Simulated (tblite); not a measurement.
**Geometry relaxation of C6H10BNSi (part 1 of 2)**

System: C6H10BNSi, SMILES [SiH3]NB1C=CC=CC=C1.
Method: GFN2-xTB geometry optimisation, gas phase (tblite 0.8.0).

It belongs to a series of runs on one base structure; here: H on B replaced by NHSiH3.

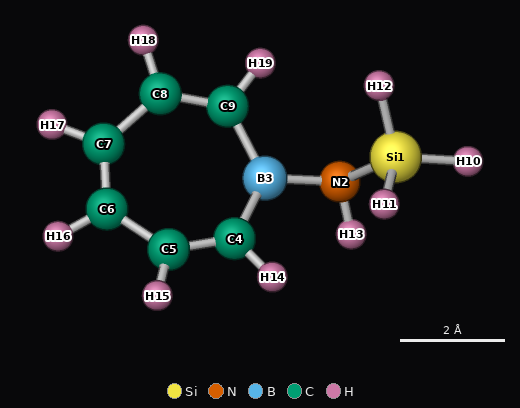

Fig. 1: The input geometry (ball-and-stick view, seen at a tilt; atoms are numbered from 1 in the order of the input). Bond lengths as drawn: B–C 1.56 to 1.57 Å, B–N 1.51 Å, C–C 1.33 to 1.48 Å, C–H 1.07 to 1.09 Å, H–N 1.06 Å, H–Si 1.46 to 1.47 Å and N–Si 1.80 Å.

## Input
```
{"job": {"kind": "relax", "xc": "GFN2-xTB", "basis": "xTB"}, "charge": 0, "multiplicity": 1}
Si     3.054500     0.269800     0.029300
N      1.874500    -0.895300     0.717700
B      0.472600    -0.491100     0.328800
C     -0.229500     0.683100     1.100500
C     -1.504200     1.050600     1.029500
C     -2.591700     0.410400     0.251100
C     -2.504900    -0.395600    -0.813000
C     -1.302800    -0.881000    -1.516800
C     -0.058500    -0.980800    -1.057800
H      4.406700    -0.111300     0.424000
H      2.758300     1.622400     0.534900
H      2.937700     0.260700    -1.435300
H      1.949900    -0.831100     1.777400
H      0.404800     1.206500     1.809600
H     -1.815200     1.873100     1.671300
H     -3.589200     0.691200     0.577200
H     -3.446600    -0.692900    -1.251200
H     -1.494900    -1.317900    -2.499700
H      0.668700    -1.461400    -1.684800
```

The first line tells a small driver script what to run in tblite; the rest is the geometry in Å.

Run on 1 CPU thread, shared host.

Launch command:
```bash
OMP_NUM_THREADS=1 python <driver script> task.json out
```

## The program's output
```
step      E/eV     max force
  0    -647.17810    1.979
  1    -647.39154    1.160
  2    -647.45639    0.805
  3    -647.49958    0.586
  4    -647.52173    0.551
  5    -647.53800    0.270
  6    -647.54632    0.309
  7    -647.55943    0.337
  8    -647.57490    0.330
  9    -647.58892    0.267
 10    -647.59856    0.247
 11    -647.60610    0.281
 12    -647.61484    0.288
 13    -647.62671    0.273
 14    -647.63944    0.302
 15    -647.65052    0.229
 16    -647.65895    0.204
 17    -647.66708    0.234
 18    -647.67635    0.224
 19    -647.68588    0.239
 20    -647.69568    0.214
 21    -647.70702    0.272
 22    -647.72048    0.319
 23    -647.73478    0.334
 24    -647.74819    0.298
 25    -647.76141    0.296
 26    -647.77539    0.268
 27    -647.79028    0.253
 28    -647.80354    0.255
 29    -647.81360    0.303
 30    -647.82302    0.275
 31    -647.83359    0.226
 32    -647.85016    0.213
 33    -647.85759    0.229
 34    -647.86925    0.239
 35    -647.88164    0.294
 36    -647.89683    0.332
 37    -647.90938    0.240
 38    -647.91937    0.266
 39    -647.93223    0.283
 40    -647.95140    0.261
 41    -647.96804    0.382
 42    -647.98287    0.392
 43    -647.99577    0.403
 44    -648.00872    0.252
 45    -648.01674    0.294
 46    -648.02534    0.178
 47    -648.03269    0.150
 48    -648.03802    0.141
 49    -648.04393    0.218
 50    -648.04865    0.206
 51    -648.05210    0.126
 52    -648.05413    0.090
 53    -648.05541    0.076
 54    -648.05655    0.074
 55    -648.05755    0.083
 56    -648.05856    0.097
 57    -648.05957    0.109
 58    -648.06044    0.066
 59    -648.06100    0.041
 60    -648.06138    0.041
 61    -648.06181    0.047
 62    -648.06235    0.055
 63    -648.06289    0.043
 64    -648.06325    0.038
 65    -648.06346    0.034
 66    -648.06364    0.035
 67    -648.06384    0.035
 68    -648.06403    0.032
 69    -648.06422    0.031
 70    -648.06440    0.028
 71    -648.06454    0.023
 72    -648.06464    0.029
 73    -648.06473    0.027
 74    -648.06482    0.024
 75    -648.06492    0.024
 76    -648.06501    0.019
 77    -648.06507    0.017
 78    -648.06513    0.020
 79    -648.06520    0.019
 80    -648.06528    0.022
 81    -648.06537    0.023
 82    -648.06547    0.033
 83    -648.06564    0.047
 84    -648.06589    0.053
 85    -648.06617    0.043
 86    -648.06640    0.031
 87    -648.06660    0.037
 88    -648.06685    0.038
 89    -648.06723    0.051
 90    -648.06777    0.054
 91    -648.06838    0.055
 92    -648.06895    0.058
 93    -648.06946    0.054
 94    -648.06996    0.049
 95    -648.07053    0.066
 96    -648.07130    0.081
 97    -648.07223    0.092
 98    -648.07329    0.102
 99    -648.07460    0.085
100    -648.07619    0.090
101    -648.07709    0.101
102    -648.07845    0.102
103    -648.07975    0.105
104    -648.07976    0.156
105    -648.08190    0.076
106    -648.08297    0.082
107    -648.08512    0.105
108    -648.08581    0.061
109    -648.08675    0.072
110    -648.08810    0.070
111    -648.08896    0.062
112    -648.08995    0.123
113    -648.09098    0.105
114    -648.09218    0.090
115    -648.09413    0.108
116    -648.09540    0.101
117    -648.09755    0.092
118    -648.09969    0.105
119    -648.10057    0.065
120    -648.10148    0.071
121    -648.10196    0.053
122    -648.10243    0.044
123    -648.10313    0.046
124    -648.10369    0.072
125    -648.10417    0.040
126    -648.10445    0.044
127    -648.10417    0.074
128    -648.10473    0.031
129    -648.10482    0.026
130    -648.10500    0.025
131    -648.10518    0.021
132    -648.10525    0.023
133    -648.10533    0.021
134    -648.10541    0.025
135    -648.10550    0.024
136    -648.10563    0.027
137    -648.10578    0.029
138    -648.10593    0.029
139    -648.10609    0.027
140    -648.10630    0.028
141    -648.10656    0.038
142    -648.10687    0.051
143    -648.10719    0.047
144    -648.10752    0.039
145    -648.10792    0.046
146    -648.10847    0.041
147    -648.10912    0.059
148    -648.10981    0.062
149    -648.11042    0.053
150    -648.11090    0.038
151    -648.11125    0.032
152    -648.11152    0.038
153    -648.11172    0.029
154    -648.11186    0.021
155    -648.11196    0.020
156    -648.11202    0.017
157    -648.11206    0.014
158    -648.11211    0.014
159    -648.11214    0.015
160    -648.11218    0.014
161    -648.11222    0.013
162    -648.11225    0.012
163    -648.11228    0.010
```

## Trajectory as extended XYZ (Å, eV, eV/Å), 12 of the 164 frames kept, from step=0 to step=163
```
19
Properties=species:S:1:pos:R:3:forces:R:3 step=0 energy=-647.17810
Si    3.0545    0.2698    0.0293   -0.7620  -0.7780   0.2380
N     1.8745   -0.8953    0.7177   -0.3890   1.6500   0.9150
B     0.4726   -0.4911    0.3288    0.7780   0.2320  -0.2820
C    -0.2295    0.6831    1.1005    1.1000  -1.4900  -0.1600
C    -1.5042    1.0506    1.0295   -1.8720  -0.2970  -0.5120
C    -2.5917    0.4104    0.2511    1.1210   1.1180   1.1880
C    -2.5049   -0.3956   -0.8130    1.2300  -0.5230  -0.9570
C    -1.3028   -0.8810   -1.5168   -1.8580   0.0040   0.0420
C    -0.0585   -0.9808   -1.0578    0.8630   0.3440   1.4790
H     4.4067   -0.1113    0.4240   -0.0440  -0.1440   0.1340
H     2.7583    1.6224    0.5349    0.1460   0.0470  -0.0970
H     2.9377    0.2607   -1.4353   -0.0490  -0.0410   0.1640
H     1.9499   -0.8311    1.7774    0.0190  -0.2450  -1.6170
H     0.4048    1.2065    1.8096   -0.0640   0.1900  -0.0380
H    -1.8152    1.8731    1.6713   -0.2790  -0.0460  -0.1750
H    -3.5892    0.6912    0.5772    0.1210   0.0190   0.0200
H    -3.4466   -0.6929   -1.2512    0.0130  -0.1280  -0.1840
H    -1.4949   -1.3179   -2.4997   -0.2570   0.1950   0.1430
H     0.6687   -1.4614   -1.6848    0.1830  -0.1090  -0.3030
19
Properties=species:S:1:pos:R:3:forces:R:3 step=15 energy=-647.65052
Si    3.1104    0.3076    0.0009    0.0150  -0.0520  -0.0130
N     1.8725   -0.6805    0.6688   -0.0090   0.0330   0.0360
B     0.4913   -0.4066    0.3075   -0.0420  -0.0150   0.1550
C    -0.2869    0.5899    1.1757   -0.1740   0.0320   0.0390
C    -1.5828    0.9804    1.0885   -0.0940  -0.0140  -0.1110
C    -2.6001    0.4239    0.2635    0.0200  -0.0110  -0.1730
C    -2.4850   -0.4036   -0.8129    0.0460  -0.0630  -0.0530
C    -1.3311   -0.9405   -1.4551    0.0150   0.1050  -0.0390
C    -0.0469   -0.9504   -1.0194    0.0260   0.1280   0.0410
H     4.3271   -0.2798    0.5433    0.1940  -0.0170  -0.0120
H     3.0535    1.7391    0.3639    0.0290  -0.0280   0.0030
H     2.9374    0.2083   -1.4375    0.0940   0.0000  -0.2090
H     2.0234   -0.8566    1.6536   -0.1210   0.0880   0.0150
H     0.3098    1.1468    1.8941   -0.0170  -0.0080   0.0550
H    -1.9222    1.8093    1.7064   -0.0090  -0.1260   0.0840
H    -3.6129    0.7563    0.4847    0.1520  -0.0030   0.0420
H    -3.4141   -0.6524   -1.3174    0.0030   0.0190   0.0500
H    -1.5364   -1.3882   -2.4262   -0.0630  -0.0250   0.0950
H     0.6832   -1.3938   -1.6898   -0.0650  -0.0440  -0.0040
19
Properties=species:S:1:pos:R:3:forces:R:3 step=30 energy=-647.82302
Si    3.3172    0.1968   -0.1444   -0.0020   0.1780   0.0510
N     1.8590   -0.3278    0.6255    0.2310   0.1020   0.0580
B     0.4700   -0.1480    0.2973   -0.0200  -0.1790  -0.0010
C    -0.4469    0.5572    1.3165   -0.0200  -0.1530   0.0700
C    -1.7622    0.8651    1.1966   -0.0580   0.1160  -0.0810
C    -2.6838    0.4613    0.1901    0.0470   0.0650   0.0510
C    -2.5113   -0.3739   -0.8708   -0.0190   0.1100  -0.0210
C    -1.3242   -0.9489   -1.4088   -0.2040   0.0380  -0.0110
C    -0.0402   -0.7924   -0.9961   -0.2250  -0.0520  -0.1500
H     4.4593   -0.5163    0.4454   -0.1580  -0.0860   0.0220
H     3.5407    1.6416    0.1009   -0.0290  -0.0980  -0.0180
H     3.2649    0.0057   -1.5874   -0.1140  -0.1100  -0.0760
H     1.9917   -0.4027    1.6241    0.0500   0.1640   0.1290
H     0.0112    0.9065    2.2420    0.0400   0.0600  -0.1130
H    -2.2153    1.5029    1.9555    0.0600  -0.1360   0.0210
H    -3.6846    0.8642    0.3337    0.0610  -0.1640  -0.0350
H    -3.4162   -0.6080   -1.4279    0.1090   0.0350   0.0070
H    -1.5260   -1.5631   -2.2873    0.1450   0.0600   0.0720
H     0.6870   -1.3109   -1.6123    0.1050   0.0510   0.0260
19
Properties=species:S:1:pos:R:3:forces:R:3 step=44 energy=-648.00872
Si    3.3313    0.0978   -0.2248   -0.0300  -0.0690  -0.1780
N     1.8499    0.0856    0.6728    0.0560   0.1140  -0.0320
B     0.4676   -0.0559    0.3504    0.1190  -0.1160  -0.0320
C    -0.5260    0.4499    1.4104    0.1340   0.0090   0.0350
C    -1.8499    0.6841    1.2875    0.0930   0.0590   0.0940
C    -2.7048    0.4069    0.1925   -0.0410   0.0780  -0.0220
C    -2.4720   -0.3066   -0.9352    0.0460  -0.0040   0.0230
C    -1.2686   -0.9020   -1.3991    0.1270  -0.0120  -0.1030
C     0.0004   -0.7536   -0.9457    0.0850   0.0230   0.0760
H     4.2625   -0.8261    0.4257    0.0460  -0.0430   0.0710
H     3.8679    1.4646   -0.1859    0.0300   0.0170   0.0060
H     3.1470   -0.3054   -1.6201   -0.0900   0.0140   0.0770
H     2.0186    0.4402    1.6117   -0.1590  -0.0850  -0.1710
H    -0.1054    0.7384    2.3730   -0.0010   0.0090  -0.0180
H    -2.3474    1.1712    2.1156   -0.1450   0.0200   0.1480
H    -3.6970    0.8129    0.3149   -0.2470  -0.0290  -0.0420
H    -3.3163   -0.4438   -1.6008   -0.0460   0.0040   0.0120
H    -1.4210   -1.5056   -2.2870    0.0540  -0.0210  -0.1350
H     0.7534   -1.2434   -1.5633   -0.0310   0.0320   0.1920
19
Properties=species:S:1:pos:R:3:forces:R:3 step=59 energy=-648.06100
Si    3.3094    0.0431   -0.2654    0.0050  -0.0290   0.0030
N     1.8404    0.2694    0.6235    0.0060   0.0120  -0.0180
B     0.4660    0.0091    0.3754   -0.0050   0.0190   0.0090
C    -0.5446    0.4561    1.4532    0.0320   0.0110  -0.0090
C    -1.8818    0.6221    1.3384    0.0280  -0.0030   0.0000
C    -2.7041    0.3792    0.2017   -0.0100  -0.0210   0.0260
C    -2.4213   -0.2609   -0.9616   -0.0180   0.0190  -0.0040
C    -1.2081   -0.8456   -1.4258   -0.0080  -0.0050   0.0310
C     0.0324   -0.7418   -0.8960   -0.0010  -0.0180   0.0360
H     4.1434   -0.9336    0.4470    0.0050  -0.0260   0.0060
H     4.0074    1.3338   -0.3080   -0.0080   0.0110  -0.0120
H     3.0100   -0.4282   -1.6128    0.0230   0.0170  -0.0240
H     2.0063    0.7408    1.5028   -0.0090  -0.0100   0.0310
H    -0.1366    0.7012    2.4333   -0.0140   0.0200  -0.0330
H    -2.4248    1.0087    2.1975   -0.0140  -0.0150  -0.0180
H    -3.7274    0.7207    0.3173   -0.0130  -0.0220  -0.0080
H    -3.2550   -0.3771   -1.6457   -0.0120   0.0180  -0.0210
H    -1.3296   -1.4163   -2.3434    0.0170   0.0130   0.0090
H     0.8084   -1.2715   -1.4390   -0.0050   0.0090  -0.0020
19
Properties=species:S:1:pos:R:3:forces:R:3 step=74 energy=-648.06482
Si    3.3108    0.0305   -0.2683    0.0070  -0.0010  -0.0070
N     1.8447    0.2708    0.6226   -0.0010   0.0100   0.0210
B     0.4676    0.0222    0.3782   -0.0080   0.0100   0.0030
C    -0.5455    0.4822    1.4463    0.0080   0.0200   0.0100
C    -1.8881    0.6112    1.3415    0.0140  -0.0030  -0.0010
C    -2.7138    0.3577    0.2098    0.0010   0.0050   0.0010
C    -2.4210   -0.2525   -0.9667   -0.0150  -0.0150   0.0030
C    -1.2043   -0.8347   -1.4238   -0.0080  -0.0040   0.0030
C     0.0319   -0.7410   -0.8830    0.0060  -0.0030  -0.0010
H     4.1309   -0.9618    0.4406   -0.0030  -0.0030  -0.0080
H     4.0120    1.3201   -0.3115    0.0110  -0.0020   0.0150
H     3.0252   -0.4176   -1.6279   -0.0070  -0.0040   0.0020
H     2.0151    0.7365    1.5049    0.0010  -0.0040  -0.0050
H    -0.1386    0.7578    2.4180   -0.0040  -0.0020  -0.0040
H    -2.4357    0.9843    2.2034    0.0000   0.0030  -0.0040
H    -3.7427    0.6795    0.3325   -0.0040  -0.0080  -0.0050
H    -3.2479   -0.3568   -1.6613   -0.0110   0.0000   0.0010
H    -1.3179   -1.4018   -2.3441    0.0020   0.0030  -0.0070
H     0.8077   -1.2774   -1.4188    0.0100  -0.0020  -0.0170
```

Timing: the GFN2-xTB geometry optimisation behind this (19 atoms in its input) took 1.1 s of wall time on one thread of Arm Neoverse V2, with a peak memory of 0.18 GiB. The machine was shared with other jobs.
